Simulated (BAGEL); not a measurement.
**ROHF/def2-SVPD (density fitting with qzvpp-jkfit) run of CH3FSi (SMILES F[C][SiH3])**

What is the energy change on altering one bond length of CH3FSi at ROHF/def2-SVPD (density fitting with qzvpp-jkfit)? 

The results are computed with BAGEL 1.2.2.

3 further runs of the same task are left out: 1 that didn't finish, 2 set aside as unsound or not needed.

### Step 1. The molecule

The species is CH3FSi (6 atoms), meant as a triplet with charge 0. As SMILES, `F[C][SiH3]`. The coordinates come from a GFN2-xTB relaxation.

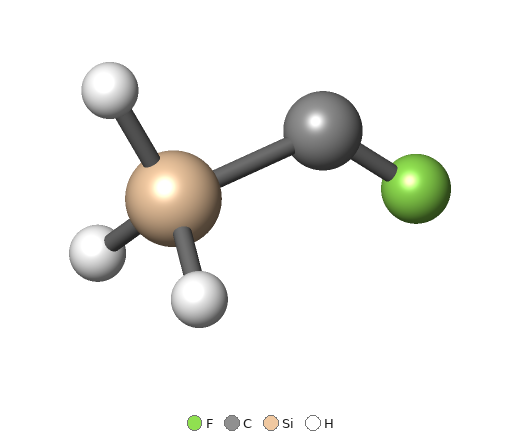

Viewed from a chosen angle; fluorine green, carbon grey, silicon light orange, hydrogen white.

### Step 2. A single-point energy at ROHF/def2-SVPD (density fitting with qzvpp-jkfit)

input.json

```json
{ "bagel" : [

{
  "title" : "molecule",
  "basis" : "def2-svpd.json",
  "df_basis" : "qzvpp-jkfit",
  "angstrom" : true,
  "geometry" : [
    { "atom" : "F", "xyz" : [       0.224090,      -1.972460,       1.187430 ] },
    { "atom" : "C", "xyz" : [       0.716820,      -1.061660,       0.372510 ] },
    { "atom" : "Si", "xyz" : [      -0.092860,       0.468300,      -0.264490 ] },
    { "atom" : "H", "xyz" : [      -1.296310,       0.138890,      -1.040580 ] },
    { "atom" : "H", "xyz" : [       0.933630,       1.077090,      -1.098720 ] },
    { "atom" : "H", "xyz" : [      -0.485360,       1.349840,       0.843840 ] }
  ]
},

{
  "title" : "rohf",
  "nopen" : 2
},

{
  "title" : "print",
  "file" : "orbitals.molden",
  "orbitals" : true
}

]}
```

The basis set def2-SVPD is read from a file made from the Basis Set Exchange's data (not shown).

Launch:

```
$ BAGEL_NUM_THREADS=1 BAGEL input.json > input.out
```

The program printed:

```text
* using 1 threads per process

  ===============================================================
  ===============================================================

  *** Geometry ***

  { "atom" : "F", "xyz" : [      0.423469,     -3.727409,      2.243917 ] },
  { "atom" : "C", "xyz" : [      1.354593,     -2.006247,      0.703942 ] },
  { "atom" : "Si", "xyz" : [     -0.175480,      0.884959,     -0.499814 ] },
  { "atom" : "H", "xyz" : [     -2.449671,      0.262464,     -1.966411 ] },
  { "atom" : "H", "xyz" : [      1.764305,      2.035405,     -2.076280 ] },
  { "atom" : "H", "xyz" : [     -0.917197,      2.550828,      1.594626 ] },

  Number of auxiliary basis functions:      334

  Since a DF basis is specified, we compute 2- and 3-index integrals:
    o Being stored without compression. Storage requirement is 0.022 GB

  Number of basis functions:       91
  Number of electrons      :       32

    * METHOD: MOLECULE                             0.09

  *** Open-shell HF ***

  === Nuclear Repulsion ===
    92.5014363361

      * DIIS with orbital gradients will be used.

  === ROHF iteration (def2-svpd.json) ===
      0       -427.46328719          0.03633711           0.07
      1       -427.58769063          0.02792865           0.07
      2       -427.63928749          0.01767945           0.07
      3       -427.67787341          0.00233713           0.07
      4       -427.67974521          0.00088577           0.07
      5       -427.68031368          0.00037827           0.07
      6       -427.68045592          0.00010457           0.07
      7       -427.68052245          0.00003751           0.07
      8       -427.68053465          0.00001166           0.07
      9       -427.68053974          0.00000510           0.07
     10       -427.68054147          0.00000191           0.07
     11       -427.68054152          0.00000054           0.07
     12       -427.68054153          0.00000024           0.07
     13       -427.68054154          0.00000009           0.07
     14       -427.68054155          0.00000003           0.07
     15       -427.68054156          0.00000002           0.07
     16       -427.68054156          0.00000001           0.07
    * SCF iteration converged.

    * S^2 (ROHF) is 2.0000

    * Permanent dipole moment:
           (    0.051892,    -0.476892,     0.288286) a.u.

    * METHOD: ROHF                                 1.23

    * METHOD: PRINT                                0.01

  ===============================================================
```

It took 1.5 s on 1 thread of Arm Neoverse V2, shared host.

### Step 3. The distorted shape

hf.json

```json
{ "bagel" : [

{
  "title" : "molecule",
  "basis" : "def2-svpd.json",
  "df_basis" : "qzvpp-jkfit",
  "angstrom" : "true",
  "geometry" : [
    { "atom" : "F", "xyz" : [       0.585115,      -1.873640,       1.420251 ] },
    { "atom" : "C", "xyz" : [       1.077845,      -0.962840,       0.605331 ] },
    { "atom" : "Si", "xyz" : [       0.268165,       0.567120,      -0.031669 ] },
    { "atom" : "H", "xyz" : [      -1.296310,       0.138890,      -1.040580 ] },
    { "atom" : "H", "xyz" : [       1.294655,       1.175910,      -0.865899 ] },
    { "atom" : "H", "xyz" : [      -0.124335,       1.448660,       1.076661 ] }
  ]
},

{ "title" : "rohf", "nopen" : 2 },

{ "title" : "print", "file" : "orbitals.molden", "orbitals" : "true" }

]}
```

The basis set def2-SVPD is read from a file made from the Basis Set Exchange's data (not shown).

Launch:

```
$ BAGEL_NUM_THREADS=1 BAGEL hf.json > hf.out
```

The program printed:

```text
* using 1 threads per process

  ===============================================================
  ===============================================================

  *** Geometry ***

  { "atom" : "F", "xyz" : [      1.105707,     -3.540666,      2.683885 ] },
  { "atom" : "C", "xyz" : [      2.036832,     -1.819504,      1.143910 ] },
  { "atom" : "Si", "xyz" : [      0.506758,      1.071701,     -0.059846 ] },
  { "atom" : "H", "xyz" : [     -2.449671,      0.262464,     -1.966411 ] },
  { "atom" : "H", "xyz" : [      2.446543,      2.222148,     -1.636312 ] },
  { "atom" : "H", "xyz" : [     -0.234959,      2.737571,      2.034594 ] },

  Number of auxiliary basis functions:      334

  Since a DF basis is specified, we compute 2- and 3-index integrals:
    o Being stored without compression. Storage requirement is 0.022 GB

  Number of basis functions:       91
  Number of electrons      :       32

    * METHOD: MOLECULE                             0.10

  *** Open-shell HF ***

  === Nuclear Repulsion ===
    91.0444478884

      * DIIS with orbital gradients will be used.

  === ROHF iteration (def2-svpd.json) ===
      0       -427.41911245          0.03620363           0.07
      1       -427.54363603          0.02833974           0.07
      2       -427.59840326          0.01802060           0.07
      3       -427.63906823          0.00246327           0.07
      4       -427.64150607          0.00101904           0.07
      5       -427.64227692          0.00044780           0.07
      6       -427.64247962          0.00012799           0.07
      7       -427.64256226          0.00004274           0.07
      8       -427.64257901          0.00001314           0.07
      9       -427.64258470          0.00000578           0.07
     10       -427.64258652          0.00000259           0.07
     11       -427.64258661          0.00000109           0.07
     12       -427.64258666          0.00000055           0.07
     13       -427.64258670          0.00000022           0.07
     14       -427.64258669          0.00000009           0.06
     15       -427.64258670          0.00000004           0.07
     16       -427.64258670          0.00000002           0.07
     17       -427.64258670          0.00000001           0.06
    * SCF iteration converged.

    * S^2 (ROHF) is 2.0000

    * Permanent dipole moment:
           (   -0.201023,    -0.516613,     0.112425) a.u.

    * METHOD: ROHF                                 1.34

    * METHOD: PRINT                                0.01

  ===============================================================
```

Wall time 1.6 s (1 thread of Arm Neoverse V2, shared host).

### Step 4. Results

At ROHF/def2-SVPD (density fitting with qzvpp-jkfit):

| quantity | value |
| --- | --- |
| first shape: total energy | -427.68054 Eh |
| first shape: dipole moment | 1.42 D |
| first shape: ⟨S²⟩ | 2.000 |
| distorted shape: total energy | -427.64259 Eh |
| distorted shape: dipole moment | 1.44 D |
| distorted shape: ⟨S²⟩ | 2.000 |
| energy change with the Si3–H4 bond stretched from 1.469 to 1.910 Å | 1.033 eV |

In words: With the Si3–H4 bond stretched from 1.469 to 1.910 Å the energy rises by 1.03 eV (100 kJ/mol). The first shape isn't relaxed at this level, so the change isn't measured from a minimum.
